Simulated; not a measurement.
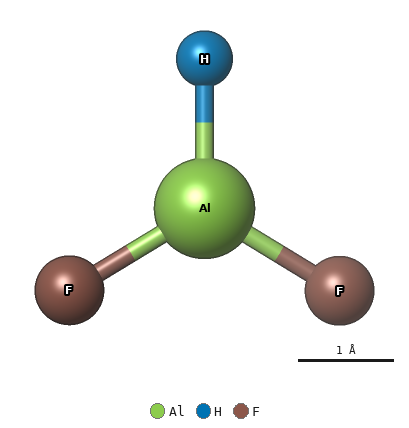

Fig. 1: The starting structure (ball-and-stick view, seen on its broad side). Sticks mark near contacts.

**AlHF2: molecular dynamics (part 1 of 5)**

- system: AlHF2
- method: RKS PBE-D4/def2-SVP

It belongs to a series of runs on one base structure; here: dynamics from the start.

**Input**
```yaml
crystal:
  periodic: [false, false, false]
  atoms:
    - { symbol: Al, position_ang: [0.0, 0.0, 0.006308] }
    - { symbol: H, position_ang: [0.0, 0.0, 1.580778] }
    - { symbol: F, position_ang: [1.427512, 0.0, -0.858543] }
    - { symbol: F, position_ang: [-1.427512, 0.0, -0.858543] }
basis:
  gaussian: { orbitals: def2-SVP }
hamiltonian:
  xc: pbe
  dispersion: d4
md:
  timestep: 0.5
  n_steps: 150
  ensemble: nve
  temperature: 100.0
  initial_velocities: maxwell_boltzmann
  seed: 815924
```

Hardware: 1 thread of Arm Neoverse N1, 98 GiB of memory available, shared host.

Launch command:
```bash
dft run input.yaml --threads 1 --pin off --max-ram 2048MiB --backend cpu --events-out ev --progress --plain --runs-dir out
```

**Log**
```
Engine: dft, aarch64-unknown-linux-gnu
Functional definition: PBE
  parameter kappa = 0.804
  parameter beta = 0.06672455060314922
  exchange = pbe_x(kappa = kappa, mu = beta*pi^2/3)
  correlation = pbe_c(beta = beta)
547 factors; their error is unknown
mean field evaluation 1: about -12030.9975 eV, gradient 5.1e1 eV
mean field evaluation 2: about -12011.0639 eV, gradient 1.2e2 eV
mean field evaluation 4: about -12035.1927 eV, gradient 2.1e0 eV
mean field evaluation 8: about -12035.1741 eV, gradient 8.6e-3 eV
mean field -12035.17409092 eV, -442.2844901075 hartree, gradient 6.4e-6 eV, S^2 0.000000; 0 other end points of the search recorded, 0 dependent functions left out
the calculation of the forces begins
reference -12035.17412678 eV, -442.2844914251 hartree; 16, 16 occupied and 35, 35 virtual orbitals, 547 factors
md step     0: t =     0.00 fs  T =   100.0 K  F+E_penalty+E_count = -12035.21481787 eV  E_kin = 0.025852 eV  conserved = -12035.18896587 eV  (24 SCF iters)
these checks for a lower state are left out or cut short: starts, cluster_reference, orbital_swaps, neighbouring_geometries, increment
547 factors; their error is unknown
mean field evaluation 16: about -12035.2097 eV, gradient 1.6e-1 eV
mean field -12035.17391625 eV, -442.2844836881 hartree, gradient 8.2e-6 eV, S^2 0.000000; 0 other end points of the search recorded, 0 dependent functions left out
the calculation of the forces begins
reference -12035.17395211 eV, -442.2844850063 hartree; 16, 16 occupied and 35, 35 virtual orbitals, 547 factors
md step     1: t =     0.50 fs  T =    99.4 K  F+E_penalty+E_count = -12035.21465790 eV  E_kin = 0.025692 eV  conserved = -12035.18896577 eV  (20 SCF iters)
[... from here on the SCF iterations and repeated set-up lines of each step are left out, up to the last step ...]
md step     2: t =     1.00 fs  T =    97.5 K  F+E_penalty+E_count = -12035.21418231 eV  E_kin = 0.025217 eV  conserved = -12035.18896485 eV  (20 SCF iters)
md step     3: t =     1.50 fs  T =    94.6 K  F+E_penalty+E_count = -12035.21340710 eV  E_kin = 0.024444 eV  conserved = -12035.18896318 eV  (20 SCF iters)
md step     4: t =     2.00 fs  T =    90.5 K  F+E_penalty+E_count = -12035.21236005 eV  E_kin = 0.023399 eV  conserved = -12035.18896093 eV  (17 SCF iters)
md step     5: t =     2.50 fs  T =    85.6 K  F+E_penalty+E_count = -12035.21107861 eV  E_kin = 0.022120 eV  conserved = -12035.18895826 eV  (17 SCF iters)
md step     6: t =     3.00 fs  T =    79.9 K  F+E_penalty+E_count = -12035.20960717 eV  E_kin = 0.020652 eV  conserved = -12035.18895533 eV  (17 SCF iters)
md step     7: t =     3.50 fs  T =    73.7 K  F+E_penalty+E_count = -12035.20799406 eV  E_kin = 0.019042 eV  conserved = -12035.18895232 eV  (17 SCF iters)
md step     8: t =     4.00 fs  T =    67.1 K  F+E_penalty+E_count = -12035.20628868 eV  E_kin = 0.017339 eV  conserved = -12035.18894940 eV  (17 SCF iters)
md step     9: t =     4.50 fs  T =    60.3 K  F+E_penalty+E_count = -12035.20453891 eV  E_kin = 0.015592 eV  conserved = -12035.18894669 eV  (17 SCF iters)
md step    10: t =     5.00 fs  T =    53.6 K  F+E_penalty+E_count = -12035.20278905 eV  E_kin = 0.013845 eV  conserved = -12035.18894427 eV  (17 SCF iters)
md step    11: t =     5.50 fs  T =    46.9 K  F+E_penalty+E_count = -12035.20107847 eV  E_kin = 0.012136 eV  conserved = -12035.18894219 eV  (17 SCF iters)
md step    12: t =     6.00 fs  T =    40.6 K  F+E_penalty+E_count = -12035.19944103 eV  E_kin = 0.010501 eV  conserved = -12035.18894044 eV  (17 SCF iters)
md step    13: t =     6.50 fs  T =    34.7 K  F+E_penalty+E_count = -12035.19790518 eV  E_kin = 0.008966 eV  conserved = -12035.18893898 eV  (17 SCF iters)
md step    14: t =     7.00 fs  T =    29.2 K  F+E_penalty+E_count = -12035.19649462 eV  E_kin = 0.007557 eV  conserved = -12035.18893774 eV  (17 SCF iters)
md step    15: t =     7.50 fs  T =    24.3 K  F+E_penalty+E_count = -12035.19522951 eV  E_kin = 0.006293 eV  conserved = -12035.18893664 eV  (17 SCF iters)
md step    16: t =     8.00 fs  T =    20.1 K  F+E_penalty+E_count = -12035.19412768 eV  E_kin = 0.005192 eV  conserved = -12035.18893560 eV  (17 SCF iters)
md step    17: t =     8.50 fs  T =    16.5 K  F+E_penalty+E_count = -12035.19320580 eV  E_kin = 0.004271 eV  conserved = -12035.18893458 eV  (17 SCF iters)
md step    18: t =     9.00 fs  T =    13.7 K  F+E_penalty+E_count = -12035.19248024 eV  E_kin = 0.003547 eV  conserved = -12035.18893357 eV  (17 SCF iters)
md step    19: t =     9.50 fs  T =    11.7 K  F+E_penalty+E_count = -12035.19196722 eV  E_kin = 0.003035 eV  conserved = -12035.18893260 eV  (17 SCF iters)
md step    20: t =    10.00 fs  T =    10.6 K  F+E_penalty+E_count = -12035.19168219 eV  E_kin = 0.002751 eV  conserved = -12035.18893166 eV  (17 SCF iters)
md step    21: t =    10.50 fs  T =    10.5 K  F+E_penalty+E_count = -12035.19163894 eV  E_kin = 0.002708 eV  conserved = -12035.18893104 eV  (17 SCF iters)
md step    22: t =    11.00 fs  T =    11.3 K  F+E_penalty+E_count = -12035.19184718 eV  E_kin = 0.002916 eV  conserved = -12035.18893079 eV  (17 SCF iters)
md step    23: t =    11.50 fs  T =    13.1 K  F+E_penalty+E_count = -12035.19231067 eV  E_kin = 0.003380 eV  conserved = -12035.18893107 eV  (17 SCF iters)
md step    24: t =    12.00 fs  T =    15.8 K  F+E_penalty+E_count = -12035.19302490 eV  E_kin = 0.004093 eV  conserved = -12035.18893197 eV  (17 SCF iters)
md step    25: t =    12.50 fs  T =    19.5 K  F+E_penalty+E_count = -12035.19397530 eV  E_kin = 0.005042 eV  conserved = -12035.18893356 eV  (17 SCF iters)
md step    26: t =    13.00 fs  T =    24.0 K  F+E_penalty+E_count = -12035.19513623 eV  E_kin = 0.006200 eV  conserved = -12035.18893585 eV  (17 SCF iters)
md step    27: t =    13.50 fs  T =    29.1 K  F+E_penalty+E_count = -12035.19647110 eV  E_kin = 0.007532 eV  conserved = -12035.18893873 eV  (23 SCF iters)
md step    28: t =    14.00 fs  T =    34.8 K  F+E_penalty+E_count = -12035.19793366 eV  E_kin = 0.008992 eV  conserved = -12035.18894207 eV  (17 SCF iters)
md step    29: t =    14.50 fs  T =    40.7 K  F+E_penalty+E_count = -12035.19947046 eV  E_kin = 0.010525 eV  conserved = -12035.18894563 eV  (17 SCF iters)
md step    30: t =    15.00 fs  T =    46.7 K  F+E_penalty+E_count = -12035.20102422 eV  E_kin = 0.012075 eV  conserved = -12035.18894919 eV  (17 SCF iters)
md step    31: t =    15.50 fs  T =    52.6 K  F+E_penalty+E_count = -12035.20253777 eV  E_kin = 0.013585 eV  conserved = -12035.18895248 eV  (20 SCF iters)
md step    32: t =    16.00 fs  T =    58.0 K  F+E_penalty+E_count = -12035.20395800 eV  E_kin = 0.015003 eV  conserved = -12035.18895538 eV  (20 SCF iters)
md step    33: t =    16.50 fs  T =    63.0 K  F+E_penalty+E_count = -12035.20523914 eV  E_kin = 0.016282 eV  conserved = -12035.18895753 eV  (20 SCF iters)
md step    34: t =    17.00 fs  T =    67.3 K  F+E_penalty+E_count = -12035.20634596 eV  E_kin = 0.017387 eV  conserved = -12035.18895893 eV  (20 SCF iters)
md step    35: t =    17.50 fs  T =    70.8 K  F+E_penalty+E_count = -12035.20725501 eV  E_kin = 0.018295 eV  conserved = -12035.18895956 eV  (20 SCF iters)
md step    36: t =    18.00 fs  T =    73.5 K  F+E_penalty+E_count = -12035.20795520 eV  E_kin = 0.018996 eV  conserved = -12035.18895945 eV  (20 SCF iters)
md step    37: t =    18.50 fs  T =    75.4 K  F+E_penalty+E_count = -12035.20844700 eV  E_kin = 0.019488 eV  conserved = -12035.18895873 eV  (20 SCF iters)
md step    38: t =    19.00 fs  T =    76.5 K  F+E_penalty+E_count = -12035.20874071 eV  E_kin = 0.019783 eV  conserved = -12035.18895755 eV  (20 SCF iters)
md step    39: t =    19.50 fs  T =    77.0 K  F+E_penalty+E_count = -12035.20885403 eV  E_kin = 0.019898 eV  conserved = -12035.18895609 eV  (17 SCF iters)
md step    40: t =    20.00 fs  T =    76.8 K  F+E_penalty+E_count = -12035.20880916 eV  E_kin = 0.019855 eV  conserved = -12035.18895454 eV  (17 SCF iters)
md step    41: t =    20.50 fs  T =    76.1 K  F+E_penalty+E_count = -12035.20863002 eV  E_kin = 0.019677 eV  conserved = -12035.18895305 eV  (17 SCF iters)
md step    42: t =    21.00 fs  T =    75.0 K  F+E_penalty+E_count = -12035.20833958 eV  E_kin = 0.019388 eV  conserved = -12035.18895174 eV  (17 SCF iters)
md step    43: t =    21.50 fs  T =    73.5 K  F+E_penalty+E_count = -12035.20795789 eV  E_kin = 0.019007 eV  conserved = -12035.18895071 eV  (17 SCF iters)
md step    44: t =    22.00 fs  T =    71.8 K  F+E_penalty+E_count = -12035.20750078 eV  E_kin = 0.018551 eV  conserved = -12035.18894998 eV  (17 SCF iters)
md step    45: t =    22.50 fs  T =    69.7 K  F+E_penalty+E_count = -12035.20697938 eV  E_kin = 0.018030 eV  conserved = -12035.18894952 eV  (17 SCF iters)
md step    46: t =    23.00 fs  T =    67.5 K  F+E_penalty+E_count = -12035.20640051 eV  E_kin = 0.017451 eV  conserved = -12035.18894927 eV  (17 SCF iters)
md step    47: t =    23.50 fs  T =    65.1 K  F+E_penalty+E_count = -12035.20576781 eV  E_kin = 0.016819 eV  conserved = -12035.18894915 eV  (17 SCF iters)
md step    48: t =    24.00 fs  T =    62.4 K  F+E_penalty+E_count = -12035.20508327 eV  E_kin = 0.016134 eV  conserved = -12035.18894898 eV  (17 SCF iters)
md step    49: t =    24.50 fs  T =    59.6 K  F+E_penalty+E_count = -12035.20434935 eV  E_kin = 0.015401 eV  conserved = -12035.18894867 eV  (17 SCF iters)
md step    50: t =    25.00 fs  T =    56.6 K  F+E_penalty+E_count = -12035.20357078 eV  E_kin = 0.014623 eV  conserved = -12035.18894811 eV  (17 SCF iters)
md step    51: t =    25.50 fs  T =    53.4 K  F+E_penalty+E_count = -12035.20275624 eV  E_kin = 0.013809 eV  conserved = -12035.18894724 eV  (17 SCF iters)
md step    52: t =    26.00 fs  T =    50.2 K  F+E_penalty+E_count = -12035.20191938 eV  E_kin = 0.012973 eV  conserved = -12035.18894605 eV  (17 SCF iters)
md step    53: t =    26.50 fs  T =    46.9 K  F+E_penalty+E_count = -12035.20107905 eV  E_kin = 0.012134 eV  conserved = -12035.18894456 eV  (23 SCF iters)
md step    54: t =    27.00 fs  T =    43.8 K  F+E_penalty+E_count = -12035.20025862 eV  E_kin = 0.011316 eV  conserved = -12035.18894289 eV  (17 SCF iters)
md step    55: t =    27.50 fs  T =    40.8 K  F+E_penalty+E_count = -12035.19948433 eV  E_kin = 0.010543 eV  conserved = -12035.18894109 eV  (17 SCF iters)
md step    56: t =    28.00 fs  T =    38.1 K  F+E_penalty+E_count = -12035.19878339 eV  E_kin = 0.009844 eV  conserved = -12035.18893949 eV  (20 SCF iters)
md step    57: t =    28.50 fs  T =    35.8 K  F+E_penalty+E_count = -12035.19818082 eV  E_kin = 0.009243 eV  conserved = -12035.18893819 eV  (20 SCF iters)
md step    58: t =    29.00 fs  T =    33.9 K  F+E_penalty+E_count = -12035.19769706 eV  E_kin = 0.008760 eV  conserved = -12035.18893733 eV  (20 SCF iters)
md step    59: t =    29.50 fs  T =    32.5 K  F+E_penalty+E_count = -12035.19734563 eV  E_kin = 0.008409 eV  conserved = -12035.18893700 eV  (19 SCF iters)
md step    60: t =    30.00 fs  T =    31.7 K  F+E_penalty+E_count = -12035.19713160 eV  E_kin = 0.008194 eV  conserved = -12035.18893725 eV  (20 SCF iters)
md step    61: t =    30.50 fs  T =    31.4 K  F+E_penalty+E_count = -12035.19705105 eV  E_kin = 0.008113 eV  conserved = -12035.18893803 eV  (20 SCF iters)
md step    62: t =    31.00 fs  T =    31.5 K  F+E_penalty+E_count = -12035.19709165 eV  E_kin = 0.008152 eV  conserved = -12035.18893924 eV  (20 SCF iters)
md step    63: t =    31.50 fs  T =    32.1 K  F+E_penalty+E_count = -12035.19723431 eV  E_kin = 0.008294 eV  conserved = -12035.18894072 eV  (20 SCF iters)
md step    64: t =    32.00 fs  T =    32.9 K  F+E_penalty+E_count = -12035.19745563 eV  E_kin = 0.008513 eV  conserved = -12035.18894239 eV  (20 SCF iters)
md step    65: t =    32.50 fs  T =    34.0 K  F+E_penalty+E_count = -12035.19773043 eV  E_kin = 0.008787 eV  conserved = -12035.18894392 eV  (20 SCF iters)
md step    66: t =    33.00 fs  T =    35.2 K  F+E_penalty+E_count = -12035.19803504 eV  E_kin = 0.009090 eV  conserved = -12035.18894518 eV  (20 SCF iters)
md step    67: t =    33.50 fs  T =    36.4 K  F+E_penalty+E_count = -12035.19834948 eV  E_kin = 0.009403 eV  conserved = -12035.18894611 eV  (20 SCF iters)
md step    68: t =    34.00 fs  T =    37.6 K  F+E_penalty+E_count = -12035.19865930 eV  E_kin = 0.009713 eV  conserved = -12035.18894663 eV  (20 SCF iters)
md step    69: t =    34.50 fs  T =    38.7 K  F+E_penalty+E_count = -12035.19895637 eV  E_kin = 0.010010 eV  conserved = -12035.18894676 eV  (20 SCF iters)
md step    70: t =    35.00 fs  T =    39.8 K  F+E_penalty+E_count = -12035.19923890 eV  E_kin = 0.010292 eV  conserved = -12035.18894655 eV  (20 SCF iters)
md step    71: t =    35.50 fs  T =    40.9 K  F+E_penalty+E_count = -12035.19951039 eV  E_kin = 0.010564 eV  conserved = -12035.18894611 eV  (20 SCF iters)
md step    72: t =    36.00 fs  T =    41.9 K  F+E_penalty+E_count = -12035.19977801 eV  E_kin = 0.010832 eV  conserved = -12035.18894556 eV  (20 SCF iters)
md step    73: t =    36.50 fs  T =    43.0 K  F+E_penalty+E_count = -12035.20005064 eV  E_kin = 0.011106 eV  conserved = -12035.18894506 eV  (20 SCF iters)
md step    74: t =    37.00 fs  T =    44.1 K  F+E_penalty+E_count = -12035.20033651 eV  E_kin = 0.011392 eV  conserved = -12035.18894472 eV  (20 SCF iters)
md step    75: t =    37.50 fs  T =    45.2 K  F+E_penalty+E_count = -12035.20064137 eV  E_kin = 0.011697 eV  conserved = -12035.18894465 eV  (20 SCF iters)
md step    76: t =    38.00 fs  T =    46.5 K  F+E_penalty+E_count = -12035.20096681 eV  E_kin = 0.012022 eV  conserved = -12035.18894490 eV  (20 SCF iters)
md step    77: t =    38.50 fs  T =    47.8 K  F+E_penalty+E_count = -12035.20130942 eV  E_kin = 0.012364 eV  conserved = -12035.18894547 eV  (23 SCF iters)
md step    78: t =    39.00 fs  T =    49.2 K  F+E_penalty+E_count = -12035.20166060 eV  E_kin = 0.012714 eV  conserved = -12035.18894634 eV  (17 SCF iters)
md step    79: t =    39.50 fs  T =    50.5 K  F+E_penalty+E_count = -12035.20200716 eV  E_kin = 0.013060 eV  conserved = -12035.18894742 eV  (17 SCF iters)
md step    80: t =    40.00 fs  T =    51.8 K  F+E_penalty+E_count = -12035.20233273 eV  E_kin = 0.013384 eV  conserved = -12035.18894859 eV  (17 SCF iters)
md step    81: t =    40.50 fs  T =    52.9 K  F+E_penalty+E_count = -12035.20261966 eV  E_kin = 0.013670 eV  conserved = -12035.18894969 eV  (17 SCF iters)
md step    82: t =    41.00 fs  T =    53.8 K  F+E_penalty+E_count = -12035.20285130 eV  E_kin = 0.013901 eV  conserved = -12035.18895057 eV  (17 SCF iters)
md step    83: t =    41.50 fs  T =    54.4 K  F+E_penalty+E_count = -12035.20301449 eV  E_kin = 0.014063 eV  conserved = -12035.18895111 eV  (17 SCF iters)
md step    84: t =    42.00 fs  T =    54.7 K  F+E_penalty+E_count = -12035.20310151 eV  E_kin = 0.014150 eV  conserved = -12035.18895120 eV  (17 SCF iters)
md step    85: t =    42.50 fs  T =    54.8 K  F+E_penalty+E_count = -12035.20311179 eV  E_kin = 0.014161 eV  conserved = -12035.18895079 eV  (17 SCF iters)
md step    86: t =    43.00 fs  T =    54.6 K  F+E_penalty+E_count = -12035.20305256 eV  E_kin = 0.014103 eV  conserved = -12035.18894990 eV  (17 SCF iters)
md step    87: t =    43.50 fs  T =    54.1 K  F+E_penalty+E_count = -12035.20293863 eV  E_kin = 0.013990 eV  conserved = -12035.18894862 eV  (17 SCF iters)
md step    88: t =    44.00 fs  T =    53.6 K  F+E_penalty+E_count = -12035.20279096 eV  E_kin = 0.013844 eV  conserved = -12035.18894699 eV  (17 SCF iters)
md step    89: t =    44.50 fs  T =    53.0 K  F+E_penalty+E_count = -12035.20263478 eV  E_kin = 0.013689 eV  conserved = -12035.18894538 eV  (17 SCF iters)
md step    90: t =    45.00 fs  T =    52.4 K  F+E_penalty+E_count = -12035.20249603 eV  E_kin = 0.013552 eV  conserved = -12035.18894390 eV  (17 SCF iters)
md step    91: t =    45.50 fs  T =    52.0 K  F+E_penalty+E_count = -12035.20239850 eV  E_kin = 0.013456 eV  conserved = -12035.18894276 eV  (17 SCF iters)
md step    92: t =    46.00 fs  T =    51.9 K  F+E_penalty+E_count = -12035.20236059 eV  E_kin = 0.013418 eV  conserved = -12035.18894212 eV  (20 SCF iters)
md step    93: t =    46.50 fs  T =    52.0 K  F+E_penalty+E_count = -12035.20239278 eV  E_kin = 0.013451 eV  conserved = -12035.18894206 eV  (20 SCF iters)
md step    94: t =    47.00 fs  T =    52.4 K  F+E_penalty+E_count = -12035.20249618 eV  E_kin = 0.013554 eV  conserved = -12035.18894261 eV  (20 SCF iters)
md step    95: t =    47.50 fs  T =    53.1 K  F+E_penalty+E_count = -12035.20266223 eV  E_kin = 0.013719 eV  conserved = -12035.18894372 eV  (20 SCF iters)
md step    96: t =    48.00 fs  T =    53.9 K  F+E_penalty+E_count = -12035.20287377 eV  E_kin = 0.013929 eV  conserved = -12035.18894523 eV  (20 SCF iters)
md step    97: t =    48.50 fs  T =    54.8 K  F+E_penalty+E_count = -12035.20310726 eV  E_kin = 0.014160 eV  conserved = -12035.18894695 eV  (20 SCF iters)
md step    98: t =    49.00 fs  T =    55.7 K  F+E_penalty+E_count = -12035.20333576 eV  E_kin = 0.014387 eV  conserved = -12035.18894868 eV  (20 SCF iters)
md step    99: t =    49.50 fs  T =    56.4 K  F+E_penalty+E_count = -12035.20353245 eV  E_kin = 0.014582 eV  conserved = -12035.18895029 eV  (20 SCF iters)
md step   100: t =    50.00 fs  T =    56.9 K  F+E_penalty+E_count = -12035.20367355 eV  E_kin = 0.014722 eV  conserved = -12035.18895144 eV  (20 SCF iters)
md step   101: t =    50.50 fs  T =    57.2 K  F+E_penalty+E_count = -12035.20374159 eV  E_kin = 0.014790 eV  conserved = -12035.18895208 eV  (20 SCF iters)
md step   102: t =    51.00 fs  T =    57.2 K  F+E_penalty+E_count = -12035.20372692 eV  E_kin = 0.014775 eV  conserved = -12035.18895218 eV  (20 SCF iters)
md step   103: t =    51.50 fs  T =    56.8 K  F+E_penalty+E_count = -12035.20362855 eV  E_kin = 0.014677 eV  conserved = -12035.18895176 eV  (23 SCF iters)
md step   104: t =    52.00 fs  T =    56.1 K  F+E_penalty+E_count = -12035.20345382 eV  E_kin = 0.014503 eV  conserved = -12035.18895089 eV  (20 SCF iters)
md step   105: t =    52.50 fs  T =    55.2 K  F+E_penalty+E_count = -12035.20321710 eV  E_kin = 0.014267 eV  conserved = -12035.18894971 eV  (20 SCF iters)
md step   106: t =    53.00 fs  T =    54.1 K  F+E_penalty+E_count = -12035.20293767 eV  E_kin = 0.013989 eV  conserved = -12035.18894837 eV  (20 SCF iters)
md step   107: t =    53.50 fs  T =    53.0 K  F+E_penalty+E_count = -12035.20263721 eV  E_kin = 0.013690 eV  conserved = -12035.18894704 eV  (20 SCF iters)
md step   108: t =    54.00 fs  T =    51.8 K  F+E_penalty+E_count = -12035.20233716 eV  E_kin = 0.013391 eV  conserved = -12035.18894587 eV  (20 SCF iters)
md step   109: t =    54.50 fs  T =    50.7 K  F+E_penalty+E_count = -12035.20205625 eV  E_kin = 0.013111 eV  conserved = -12035.18894499 eV  (20 SCF iters)
md step   110: t =    55.00 fs  T =    49.8 K  F+E_penalty+E_count = -12035.20180861 eV  E_kin = 0.012864 eV  conserved = -12035.18894446 eV  (20 SCF iters)
md step   111: t =    55.50 fs  T =    49.0 K  F+E_penalty+E_count = -12035.20160249 eV  E_kin = 0.012658 eV  conserved = -12035.18894433 eV  (20 SCF iters)
md step   112: t =    56.00 fs  T =    48.3 K  F+E_penalty+E_count = -12035.20143989 eV  E_kin = 0.012495 eV  conserved = -12035.18894455 eV  (20 SCF iters)
md step   113: t =    56.50 fs  T =    47.9 K  F+E_penalty+E_count = -12035.20131698 eV  E_kin = 0.012372 eV  conserved = -12035.18894506 eV  (20 SCF iters)
md step   114: t =    57.00 fs  T =    47.5 K  F+E_penalty+E_count = -12035.20122537 eV  E_kin = 0.012280 eV  conserved = -12035.18894573 eV  (20 SCF iters)
md step   115: t =    57.50 fs  T =    47.2 K  F+E_penalty+E_count = -12035.20115399 eV  E_kin = 0.012208 eV  conserved = -12035.18894643 eV  (20 SCF iters)
md step   116: t =    58.00 fs  T =    47.0 K  F+E_penalty+E_count = -12035.20109134 eV  E_kin = 0.012144 eV  conserved = -12035.18894700 eV  (20 SCF iters)
md step   117: t =    58.50 fs  T =    46.7 K  F+E_penalty+E_count = -12035.20102788 eV  E_kin = 0.012081 eV  conserved = -12035.18894733 eV  (20 SCF iters)
md step   118: t =    59.00 fs  T =    46.5 K  F+E_penalty+E_count = -12035.20095807 eV  E_kin = 0.012011 eV  conserved = -12035.18894731 eV  (20 SCF iters)
md step   119: t =    59.50 fs  T =    46.2 K  F+E_penalty+E_count = -12035.20088200 eV  E_kin = 0.011935 eV  conserved = -12035.18894689 eV  (17 SCF iters)
md step   120: t =    60.00 fs  T =    45.9 K  F+E_penalty+E_count = -12035.20080596 eV  E_kin = 0.011860 eV  conserved = -12035.18894611 eV  (17 SCF iters)
md step   121: t =    60.50 fs  T =    45.6 K  F+E_penalty+E_count = -12035.20074213 eV  E_kin = 0.011797 eV  conserved = -12035.18894495 eV  (17 SCF iters)
md step   122: t =    61.00 fs  T =    45.5 K  F+E_penalty+E_count = -12035.20070746 eV  E_kin = 0.011764 eV  conserved = -12035.18894374 eV  (17 SCF iters)
md step   123: t =    61.50 fs  T =    45.6 K  F+E_penalty+E_count = -12035.20072094 eV  E_kin = 0.011778 eV  conserved = -12035.18894257 eV  (17 SCF iters)
md step   124: t =    62.00 fs  T =    45.9 K  F+E_penalty+E_count = -12035.20080096 eV  E_kin = 0.011859 eV  conserved = -12035.18894163 eV  (17 SCF iters)
```

The PBE-D4/def2-SVP dynamics run behind this (4 atoms in its input) took 3.1 min of wall time on one thread of Arm Neoverse N1. The machine was shared with other jobs. The program was a development build.
